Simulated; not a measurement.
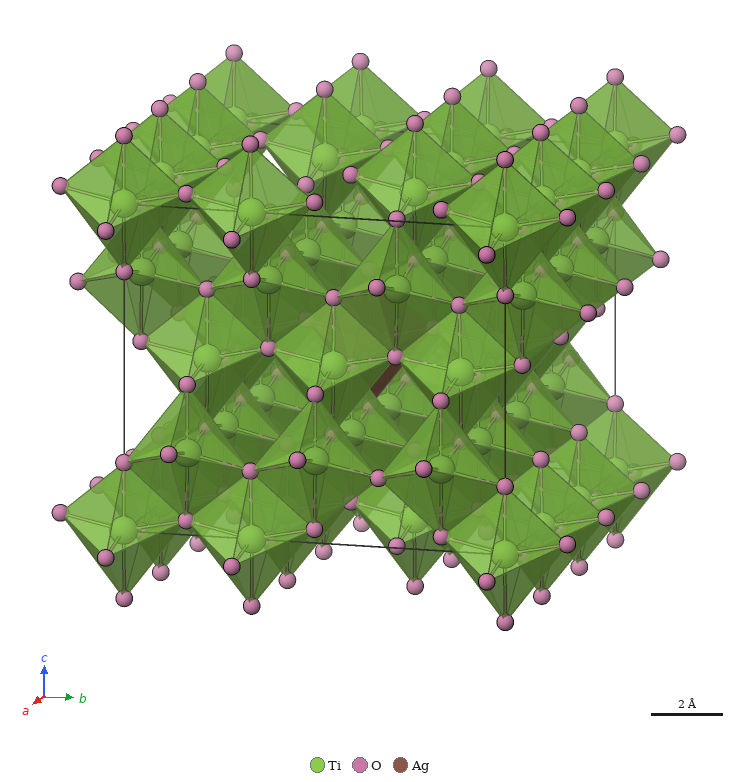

Figure 1. The input geometry (polyhedral view of the cell of the calculation, seen slightly off an axis; polyhedra are completed across the faces of the cell).

Ti$_{35}$AgO$_{72}$ (charge +1): geometry relaxation (part 1 of 4)

The run: geometry relaxation of Ti$_{35}$AgO$_{72}$ (defect cell, 108 atoms in the cell, total charge +1). Method and program: DFT, PBEsol, PAW, plane waves.

### The program's output
```
Pseudopotentials: kind: paw
Functional definition: PBEsol
  exchange = pbesol_x
  correlation = pbesol_c
Crystal: 108 atoms, lattice volume = 1221.669 Å³
Basis set: ecut = 420 eV, 23803 PW (Γ), exchange–correlation on 160×160×128 points (8 copies of the dense FFT grid, shifted against one another)
Bands: 545, of which v1, the nominal top of the filled ones, is band 435 counted from 1 (434 counted from 0)
Symmetry: 1 space group operations
k-points: 1
Non-local potential: Ti, projectors of the file, l = 0: 3, l = 1: 2, l = 2: 3, l = 3: 1
Non-local potential: O, projectors of the file, l = 0: 2, l = 1: 2, l = 2: 1
Non-local potential: Ag, projectors of the file, l = 0: 3, l = 1: 2, l = 2: 2, l = 3: 1
PAW form: soft (Blöchl's): semilocal exchange-correlation on the pseudo side does not see the compensation charge
PAW frozen core: Ti, regenerated for the run's functional, and the local potential with it (the file was generated under x = pbe(κ = 0.804, μ = 0.2195149727645171), c = pbe(β = 0.06672455060314922))
PAW frozen core: O, regenerated for the run's functional, and the local potential with it (the file was generated under x = pbe(κ = 0.804, μ = 0.2195149727645171), c = pbe(β = 0.06672455060314922))
PAW frozen core: Ag, regenerated for the run's functional, and the local potential with it (the file was generated under x = pbe(κ = 0.804, μ = 0.2195149727645171), c = pbe(β = 0.06672455060314922))
PAW one-centre angular grid: Ti, 590 points (default); XC on 64 Gauss nodes
PAW one-centre angular grid: O, 110 points (default); XC on 64 Gauss nodes
PAW one-centre angular grid: Ag, 590 points (default); XC on 64 Gauss nodes
Initial density: superposition of atomic densities (chi_scale 0.1, normalization cell, long waves kept (reshape's long-wave potential 0.06 eV rms))
Starting moments: Σ|m| = 3.997 μB on 7 of 108 sites
Initial wavefunctions: pseudopotential atomic-orbital guess
Functional: x = pbesol(κ = 0.804, μ = 0.12345679012345678), c = pbesol(β = 0.046)
SCF iter   1: F=—  HF=-134648.203411 eV  |F-HF|=—  |Δ(HF+E_count)|=         —  Δρ=3.32e-2 (↑3.32e-2 ↓3.07e-2)  dr2=5.57e1  dr2_m=1.37e0  M=0.000 μB ∫|m|=1.215 μB  β_m=0.30  ethr=3.10e-3  ⟨swp⟩=4.0  Hψ=3447  notcnv=0  defer=58
preconditioner: auto → Resta (q_TF=auto, 2.578 Å⁻¹)  ε∞=7.9  [insulator: Δε(μ)=1.275 eV  Ē_g=9.725 eV  σ=0.010 eV  W_gap=1.00  n_scr=346 (ndim 8)  ℏωp=25.6 eV  f_vac=0.000  D(μ)=0.00/eV (n_scr^D=0)  ε∞_Penn≈7.9]
spin=Collinear: Resta preconditioning applied to the charge; magnetization (m = ρ↑ − ρ↓) channel mixes plain (no charge-response kernel on spin).
SCF iter   2: F=—  HF=-134642.722770 eV  |F-HF|=—  |Δ(HF+E_count)|=    5.48e0  Δρ=2.21e-2 (↑2.21e-2 ↓2.20e-2)  dr2=2.36e1  dr2_m=7.94e-1  M=0.000 μB ∫|m|=0.978 μB  β_m=0.30  ethr=3.10e-3  ⟨swp⟩=2.0  Hψ=1477  notcnv=0  defer=212
SCF iter   3: F=—  HF=-134639.293962 eV  |F-HF|=—  |Δ(HF+E_count)|=    3.43e0  Δρ=1.36e-2 (↑1.19e-2 ↓1.36e-2)  dr2=6.58e0  dr2_m=4.40e-1  M=0.000 μB ∫|m|=0.690 μB  β_m=0.30  ethr=2.71e-3  ⟨swp⟩=2.0  Hψ=1690  notcnv=0  defer=212
SCF iter   4: F=—  HF=-134638.145261 eV  |F-HF|=—  |Δ(HF+E_count)|=    1.15e0  Δρ=6.60e-3 (↑6.11e-3 ↓6.60e-3)  dr2=8.37e-1  dr2_m=2.47e-1  M=0.000 μB ∫|m|=0.556 μB  β_m=0.30  ethr=7.56e-4  ⟨swp⟩=2.0  Hψ=2133  notcnv=0  defer=211
SCF iter   5: F=—  HF=-134638.243108 eV  |F-HF|=—  |Δ(HF+E_count)|=   9.78e-2  Δρ=4.79e-3 (↑4.79e-3 ↓4.20e-3)  dr2=2.41e-1  dr2_m=1.47e-1  M=0.000 μB ∫|m|=0.424 μB  β_m=0.30  ethr=9.62e-5  ⟨swp⟩=2.5  Hψ=1106  notcnv=0  defer=211
SCF iter   6: F=—  HF=-134638.420336 eV  |F-HF|=—  |Δ(HF+E_count)|=   1.77e-1  Δρ=3.13e-3 (↑3.13e-3 ↓2.96e-3)  dr2=4.85e-2  dr2_m=8.56e-2  M=0.000 μB ∫|m|=0.330 μB  β_m=0.30  ethr=2.77e-5  ⟨swp⟩=2.5  Hψ=1759  notcnv=0  defer=211
SCF iter   7: F=—  HF=-134638.475485 eV  |F-HF|=—  |Δ(HF+E_count)|=   5.51e-2  Δρ=2.30e-3 (↑2.17e-3 ↓2.30e-3)  dr2=1.33e-2  dr2_m=5.02e-2  M=0.000 μB ∫|m|=0.261 μB  β_m=0.30  ethr=5.58e-6  ⟨swp⟩=2.0  Hψ=1945  notcnv=0  defer=211
SCF iter   8: F=—  HF=-134638.496477 eV  |F-HF|=—  |Δ(HF+E_count)|=   2.10e-2  Δρ=1.69e-3 (↑1.60e-3 ↓1.69e-3)  dr2=1.69e-3  dr2_m=2.96e-2  M=0.000 μB ∫|m|=0.207 μB  β_m=0.30  ethr=1.52e-6  ⟨swp⟩=2.5  Hψ=1577  notcnv=0  defer=211
Mixer restart at iter 8: flushing history
spin-set hold released at iteration 8 (site moments contracting): the magnetisation degrees of freedom join the quasi-Newton model from the next iteration; the mixer history was flushed
SCF iter   9: F=—  HF=-134638.502670 eV  |F-HF|=—  |Δ(HF+E_count)|=   6.19e-3  Δρ=1.29e-3 (↑1.25e-3 ↓1.29e-3)  dr2=9.00e-4  dr2_m=1.76e-2  M=0.000 μB ∫|m|=0.165 μB  β_m=0.65  ethr=1.95e-7  ⟨swp⟩=2.0  Hψ=1608  notcnv=0  defer=211
SCF iter  10: F=—  HF=-134638.504519 eV  |F-HF|=—  |Δ(HF+E_count)|=   1.85e-3  Δρ=1.46e-4 (↑1.46e-4 ↓1.46e-4)  dr2=7.90e-4  dr2_m=8.66e-5  M=0.000 μB ∫|m|=0.019 μB  β_m=0.61  ethr=1.03e-7  ⟨swp⟩=3.0  Hψ=2307  notcnv=0  defer=211
SCF iter  11: F=—  HF=-134638.504486 eV  |F-HF|=—  |Δ(HF+E_count)|=   3.28e-5  Δρ=6.76e-5 (↑6.47e-5 ↓6.76e-5)  dr2=6.53e-5  dr2_m=3.32e-5  M=-0.000 μB ∫|m|=0.011 μB  β_m=0.70  ethr=9.08e-8  ⟨swp⟩=2.0  Hψ=1749  notcnv=0  defer=211
SCF iter  12: F=—  HF=-134638.504531 eV  |F-HF|=—  |Δ(HF+E_count)|=   4.52e-5  Δρ=2.95e-5 (↑2.95e-5 ↓2.86e-5)  dr2=2.40e-5  dr2_m=4.12e-6  M=0.000 μB ∫|m|=0.004 μB  β_m=0.70  ethr=2.59e-9  ⟨swp⟩=11.5  Hψ=4733  notcnv=0
SCF iter  13: F=—  HF=-134638.504540 eV  |F-HF|=—  |Δ(HF+E_count)|=   8.43e-6  Δρ=1.06e-5 (↑1.06e-5 ↓8.59e-6)  dr2=4.24e-6  dr2_m=2.01e-7  M=0.000 μB ∫|m|=0.001 μB  β_m=0.69  ethr=2.59e-9  ⟨swp⟩=4.0  Hψ=3153  notcnv=0
SCF iter  14: F=-134638.504542 eV  HF=-134638.504541 eV  |F-HF|=4.12e-7  |Δ(HF+E_count)|=   1.55e-6  Δρ=4.50e-6 (↑3.85e-6 ↓4.50e-6)  dr2=1.07e-6  dr2_m=3.24e-8  M=0.000 μB ∫|m|=0.000 μB  ethr=4.88e-10  ⟨swp⟩=3.0  Hψ=2563  notcnv=0
WARN: the starting moments were not kept: the SCF closed with an absolute magnetisation of 4.7e-4 μB, where they sum to 3.997 μB in size (7 sites). That is at most 0.1 of that sum. Measured as dr2_m measures the in/out step, that magnetisation stands 1.8e-8 eV from none, at or under the dr2_threshold of 2.3e-5 eV: it is no larger than a step whose dr2_m would equal this threshold. The system may h
SCF 1 converged in 14 iterations: F = -134638.504542 eV  dr2 = 1.07e-6
  greatest PAW one-centre occupation: 1.002 electrons in one spin orbital (limit 2), on the Ag atom at site 107 (counted from 0), in its partial waves of l = 0
relax step   1: F+E_penalty+E_count = -134638.50454187 eV  Δ(F+E_penalty+E_count) = +0.000e0 eV  max|allowed force component| = 1.890e0 eV/Å  Δτ_max = 0.0000 Å  (14 SCF iters, dr2 threshold 2.25e-5 eV, accepted)
Initial density: handed on by an earlier stage of this run
Starting moments: Σ|m| = 3.997 μB on 7 of 108 sites; this step starts from the density that it was given
Initial wavefunctions: those handed on with the density
iter 1 solved again at ethr=3.35e-5 eV; its pass at ethr=3.10e-3 eV (dr2=2.91e-1 eV) is discarded
SCF iter   1: F=—  HF=-134639.596021 eV  |F-HF|=—  |Δ(HF+E_count)|=         —  Δρ=3.04e-3 (↑3.04e-3 ↓3.03e-3)  dr2=2.97e-1  dr2_m=5.98e-3  M=0.000 μB ∫|m|=0.031 μB  β_m=0.30  ethr=3.35e-5  ⟨swp⟩=2.0  Hψ=3128  notcnv=0  defer=210
preconditioner: auto → Resta (q_TF=auto, 2.578 Å⁻¹)  ε∞=7.9  [insulator: Δε(μ)=0.674 eV  Ē_g=9.732 eV  σ=0.010 eV  W_gap=1.00  n_scr=346 (ndim 8)  ℏωp=25.6 eV  f_vac=0.099  D(μ)=0.00/eV (n_scr^D=0)  ε∞_Penn≈7.9]
spin=Collinear: Resta preconditioning applied to the charge; magnetization (m = ρ↑ − ρ↓) channel mixes plain (no charge-response kernel on spin).
SCF iter   2: F=—  HF=-134639.563794 eV  |F-HF|=—  |Δ(HF+E_count)|=   3.22e-2  Δρ=1.81e-3 (↑1.81e-3 ↓1.81e-3)  dr2=6.92e-2  dr2_m=3.23e-3  M=0.000 μB ∫|m|=0.023 μB  β_m=0.41  ethr=3.35e-5  ⟨swp⟩=2.0  Hψ=1324  notcnv=0  defer=210
SCF iter   3: F=—  HF=-134639.558613 eV  |F-HF|=—  |Δ(HF+E_count)|=   5.18e-3  Δρ=8.57e-4 (↑8.55e-4 ↓8.57e-4)  dr2=1.49e-2  dr2_m=8.15e-4  M=0.000 μB ∫|m|=0.012 μB  β_m=0.56  ethr=7.95e-6  ⟨swp⟩=2.0  Hψ=1314  notcnv=0  defer=212
the starting moments were not kept: the SCF closed with an absolute magnetisation of 2.4e-4 μB, where they sum to 3.997 μB in size (7 sites). That is at most 0.1 of that sum. Measured as dr2_m measures the in/out step, that magnetisation stands 8.1e-9 eV from none, at or under the dr2_threshold of 1.0e-4 eV: it is no larger than a step whose dr2_m would equal this threshold.
relax step   2: F+E_penalty+E_count = -134639.55789174 eV  Δ(F+E_penalty+E_count) = -1.053e0 eV  max|allowed force component| = 1.074e0 eV/Å  Δτ_max = 0.0615 Å  (7 SCF iters, dr2 threshold 1.00e-4 eV, accepted)
preconditioner: auto → Resta (q_TF=auto, 2.578 Å⁻¹)  ε∞=7.9  [insulator: Δε(μ)=0.781 eV  Ē_g=9.729 eV  σ=0.010 eV  W_gap=1.00  n_scr=346 (ndim 8)  ℏωp=25.6 eV  f_vac=0.099  D(μ)=0.00/eV (n_scr^D=0)  ε∞_Penn≈7.9]
spin=Collinear: Resta preconditioning applied to the charge; magnetization (m = ρ↑ − ρ↓) channel mixes plain (no charge-response kernel on spin).
the starting moments were not kept: the SCF closed with an absolute magnetisation of 2.5e-4 μB, where they sum to 3.997 μB in size (7 sites). That is at most 0.1 of that sum. Measured as dr2_m measures the in/out step, that magnetisation stands 1.0e-8 eV from none, at or under the dr2_threshold of 7.2e-5 eV: it is no larger than a step whose dr2_m would equal this threshold.
relax step   3: F+E_penalty+E_count = -134639.85081542 eV  Δ(F+E_penalty+E_count) = -2.929e-1 eV  max|allowed force component| = 2.645e-1 eV/Å  Δτ_max = 0.2000 Å  (8 SCF iters, dr2 threshold 7.21e-5 eV, accepted)
preconditioner: auto → Resta (q_TF=auto, 2.578 Å⁻¹)  ε∞=7.9  [insulator: Δε(μ)=0.784 eV  Ē_g=9.723 eV  σ=0.010 eV  W_gap=1.00  n_scr=346 (ndim 8)  ℏωp=25.6 eV  f_vac=0.099  D(μ)=0.00/eV (n_scr^D=0)  ε∞_Penn≈7.9]
spin=Collinear: Resta preconditioning applied to the charge; magnetization (m = ρ↑ − ρ↓) channel mixes plain (no charge-response kernel on spin).
the starting moments were not kept: the SCF closed with an absolute magnetisation of 1.0e-4 μB, where they sum to 3.997 μB in size (7 sites). That is at most 0.1 of that sum. Measured as dr2_m measures the in/out step, that magnetisation stands 1.7e-9 eV from none, at or under the dr2_threshold of 4.4e-6 eV: it is no larger than a step whose dr2_m would equal this threshold.
relax step   4: F+E_penalty+E_count = -134639.99829642 eV  Δ(F+E_penalty+E_count) = -1.475e-1 eV  max|allowed force component| = 7.574e-2 eV/Å  Δτ_max = 0.1643 Å  (9 SCF iters, dr2 threshold 4.37e-6 eV, accepted)
preconditioner: auto → Resta (q_TF=auto, 2.578 Å⁻¹)  ε∞=8.0  [insulator: Δε(μ)=0.785 eV  Ē_g=9.719 eV  σ=0.010 eV  W_gap=1.00  n_scr=346 (ndim 8)  ℏωp=25.6 eV  f_vac=0.099  D(μ)=0.00/eV (n_scr^D=0)  ε∞_Penn≈8.0]
spin=Collinear: Resta preconditioning applied to the charge; magnetization (m = ρ↑ − ρ↓) channel mixes plain (no charge-response kernel on spin).
the starting moments were not kept: the SCF closed with an absolute magnetisation of 1.0e-5 μB, where they sum to 3.997 μB in size (7 sites). That is at most 0.1 of that sum. Measured as dr2_m measures the in/out step, that magnetisation stands 1.4e-11 eV from none, at or under the dr2_threshold of 1.0e-7 eV: it is no larger than a step whose dr2_m would equal this threshold.
relax step   5: F+E_penalty+E_count = -134640.00110974 eV  Δ(F+E_penalty+E_count) = -2.813e-3 eV  max|allowed force component| = 6.128e-2 eV/Å  Δτ_max = 0.0107 Å  (9 SCF iters, accepted)
SCF iter   1: F=—  HF=-134639.998968 eV  |F-HF|=—  |Δ(HF+E_count)|=         —  Δρ=3.95e-4 (↑3.95e-4 ↓3.43e-4)  dr2=3.93e-3  dr2_m=3.87e-4  M=0.000 μB ∫|m|=0.007 μB  β_m=0.30  ethr=5.71e-6  ⟨swp⟩=2.0  Hψ=1849  notcnv=0  defer=212
preconditioner: auto → Resta (q_TF=auto, 2.578 Å⁻¹)  ε∞=8.0  [insulator: Δε(μ)=0.790 eV  Ē_g=9.719 eV  σ=0.010 eV  W_gap=1.00  n_scr=346 (ndim 8)  ℏωp=25.6 eV  f_vac=0.099  D(μ)=0.00/eV (n_scr^D=0)  ε∞_Penn≈8.0]
spin=Collinear: Resta preconditioning applied to the charge; magnetization (m = ρ↑ − ρ↓) channel mixes plain (no charge-response kernel on spin).
SCF iter   2: F=—  HF=-134639.998651 eV  |F-HF|=—  |Δ(HF+E_count)|=   3.16e-4  Δρ=2.69e-4 (↑2.69e-4 ↓2.35e-4)  dr2=1.50e-3  dr2_m=2.10e-4  M=0.000 μB ∫|m|=0.005 μB  β_m=0.52  ethr=4.51e-7  ⟨swp⟩=1.0  Hψ=1254  notcnv=0  defer=212
SCF iter   3: F=—  HF=-134640.003306 eV  |F-HF|=—  |Δ(HF+E_count)|=   4.65e-3  Δρ=1.11e-4 (↑1.11e-4 ↓1.06e-4)  dr2=4.62e-4  dr2_m=2.32e-5  M=0.000 μB ∫|m|=0.002 μB  β_m=0.50  ethr=1.72e-7  ⟨swp⟩=2.0  Hψ=1460  notcnv=0  defer=212
SCF iter   4: F=—  HF=-134639.998487 eV  |F-HF|=—  |Δ(HF+E_count)|=   4.82e-3  Δρ=2.68e-5 (↑2.58e-5 ↓2.68e-5)  dr2=3.17e-5  dr2_m=7.99e-7  M=0.000 μB ∫|m|=0.001 μB  β_m=0.55  ethr=5.31e-8  ⟨swp⟩=2.0  Hψ=1460  notcnv=0  defer=212
SCF iter   5: F=—  HF=-134640.003405 eV  |F-HF|=—  |Δ(HF+E_count)|=   4.92e-3  Δρ=1.31e-5 (↑1.31e-5 ↓1.28e-5)  dr2=8.84e-6  dr2_m=6.43e-8  M=0.000 μB ∫|m|=0.000 μB  β_m=0.61  ethr=3.65e-9  ⟨swp⟩=2.0  Hψ=1460  notcnv=0  defer=212
SCF iter   6: F=—  HF=-134640.003405 eV  |F-HF|=—  |Δ(HF+E_count)|=   1.58e-7  Δρ=6.86e-6 (↑6.86e-6 ↓6.66e-6)  dr2=2.13e-6  dr2_m=3.79e-8  M=0.000 μB ∫|m|=0.000 μB  β_m=0.66  ethr=1.02e-9  ⟨swp⟩=2.0  Hψ=1367  notcnv=0  defer=212
SCF iter   7: F=—  HF=-134640.003405 eV  |F-HF|=—  |Δ(HF+E_count)|=   2.21e-7  Δρ=3.20e-6 (↑3.07e-6 ↓3.20e-6)  dr2=4.98e-7  dr2_m=6.52e-9  M=0.000 μB ∫|m|=0.000 μB  β_m=0.63  ethr=2.45e-10  ⟨swp⟩=2.0  Hψ=1746  notcnv=0  defer=212
SCF iter   8: F=—  HF=-134640.003405 eV  |F-HF|=—  |Δ(HF+E_count)|=   4.15e-8  Δρ=1.59e-6 (↑1.54e-6 ↓1.59e-6)  dr2=1.22e-7  dr2_m=1.21e-9  M=0.000 μB ∫|m|=0.000 μB  β_m=0.68  ethr=5.72e-11  ⟨swp⟩=2.0  Hψ=1460  notcnv=0  defer=212
SCF iter   9: F=-134640.003405 eV  HF=-134640.003405 eV  |F-HF|=2.70e-8  |Δ(HF+E_count)|=   3.76e-8  Δρ=9.71e-7 (↑9.71e-7 ↓9.71e-7)  dr2=5.19e-8  dr2_m=1.02e-10  M=0.000 μB ∫|m|=0.000 μB  ethr=1.15e-11  ⟨swp⟩=7.0  Hψ=3810  notcnv=0
the starting moments were not kept: the SCF closed with an absolute magnetisation of 1.0e-5 μB, where they sum to 3.997 μB in size (7 sites). That is at most 0.1 of that sum. Measured as dr2_m measures the in/out step, that magnetisation stands 1.8e-11 eV from none, at or under the dr2_threshold of 1.0e-7 eV: it is no larger than a step whose dr2_m would equal this threshold.
SCF 6 converged in 9 iterations: F = -134640.003405 eV  dr2 = 5.19e-8
relax step   6: F+E_penalty+E_count = -134640.00340525 eV  Δ(F+E_penalty+E_count) = -2.296e-3 eV  max|allowed force component| = 3.717e-2 eV/Å  Δτ_max = 0.0147 Å  (9 SCF iters, accepted)
SCF iter   1: F=—  HF=-134639.998693 eV  |F-HF|=—  |Δ(HF+E_count)|=         —  Δρ=9.81e-5 (↑9.81e-5 ↓9.60e-5)  dr2=2.66e-4  dr2_m=8.68e-6  M=0.000 μB ∫|m|=0.001 μB  β_m=0.30  ethr=2.83e-7  ⟨swp⟩=2.0  Hψ=1856  notcnv=0  defer=190
preconditioner: auto → Resta (q_TF=auto, 2.578 Å⁻¹)  ε∞=8.0  [insulator: Δε(μ)=0.787 eV  Ē_g=9.719 eV  σ=0.010 eV  W_gap=1.00  n_scr=346 (ndim 8)  ℏωp=25.6 eV  f_vac=0.099  D(μ)=0.00/eV (n_scr^D=0)  ε∞_Penn≈8.0]
spin=Collinear: Resta preconditioning applied to the charge; magnetization (m = ρ↑ − ρ↓) channel mixes plain (no charge-response kernel on spin).
SCF iter   2: F=—  HF=-134639.998655 eV  |F-HF|=—  |Δ(HF+E_count)|=   3.74e-5  Δρ=6.32e-5 (↑6.32e-5 ↓6.16e-5)  dr2=8.38e-5  dr2_m=4.68e-6  M=0.000 μB ∫|m|=0.001 μB  β_m=0.45  ethr=3.06e-8  ⟨swp⟩=2.0  Hψ=1261  notcnv=0  defer=190
SCF iter   3: F=—  HF=-134640.003518 eV  |F-HF|=—  |Δ(HF+E_count)|=   4.86e-3  Δρ=2.96e-5 (↑2.96e-5 ↓2.91e-5)  dr2=2.58e-5  dr2_m=9.81e-7  M=0.000 μB ∫|m|=0.000 μB  β_m=0.49  ethr=9.64e-9  ⟨swp⟩=2.0  Hψ=1312  notcnv=0  defer=190
SCF iter   4: F=—  HF=-134640.003514 eV  |F-HF|=—  |Δ(HF+E_count)|=   4.55e-6  Δρ=5.83e-6 (↑5.83e-6 ↓5.74e-6)  dr2=1.35e-6  dr2_m=1.68e-8  M=0.000 μB ∫|m|=0.000 μB  β_m=0.54  ethr=2.96e-9  ⟨swp⟩=2.0  Hψ=1460  notcnv=0  defer=190
SCF iter   5: F=—  HF=-134640.003513 eV  |F-HF|=—  |Δ(HF+E_count)|=   8.38e-8  Δρ=3.08e-6 (↑3.08e-6 ↓3.00e-6)  dr2=3.87e-7  dr2_m=1.72e-9  M=0.000 μB ∫|m|=0.000 μB  β_m=0.65  ethr=1.55e-10  ⟨swp⟩=2.0  Hψ=1316  notcnv=0  defer=190
SCF iter   6: F=-134640.003513 eV  HF=-134640.003514 eV  |F-HF|=4.24e-8  |Δ(HF+E_count)|=   1.07e-8  Δρ=1.42e-6 (↑1.42e-6 ↓1.36e-6)  dr2=9.50e-8  dr2_m=3.99e-10  M=0.000 μB ∫|m|=0.000 μB  ethr=1.15e-11  ⟨swp⟩=5.0  Hψ=3708  notcnv=0
the starting moments were not kept: the SCF closed with an absolute magnetisation of 1.8e-5 μB, where they sum to 3.997 μB in size (7 sites). That is at most 0.1 of that sum. Measured as dr2_m measures the in/out step, that magnetisation stands 4.7e-11 eV from none, at or under the dr2_threshold of 1.0e-7 eV: it is no larger than a step whose dr2_m would equal this threshold.
SCF 7 converged in 6 iterations: F = -134640.003513 eV  dr2 = 9.50e-8
relax step   7: F+E_penalty+E_count = -134640.00351346 eV  Δ(F+E_penalty+E_count) = -1.082e-4 eV  max|allowed force component| = 6.544e-3 eV/Å  Δτ_max = 0.0019 Å  (6 SCF iters, accepted)
```

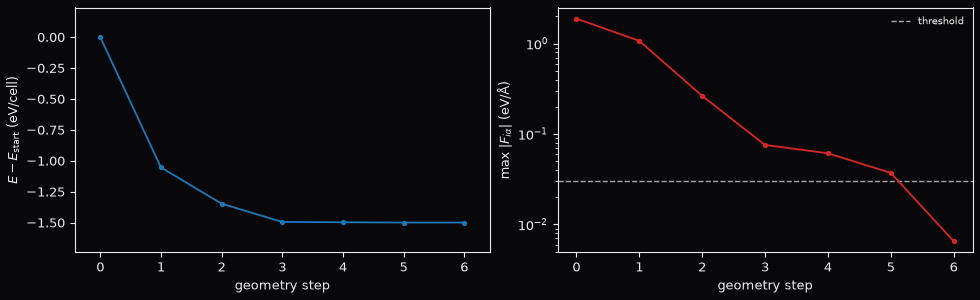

Figure 2. Progress of the relaxation, step by step (the first geometry is step 0 here and step 1 in the log).

A run of the PBEsol relaxation behind this (108 atoms in its input) took 10 s of wall time on one NVIDIA GB200 GPU, with 8 threads of Arm Neoverse V2. The command was `dft run in.yaml --threads 8 --pin off --max-ram 118750MiB --runs-dir r --events-out ev --progress --plain --backend cuda --devices 0, --max-vram 170GiB`. The host was shared, and the program was a development build.
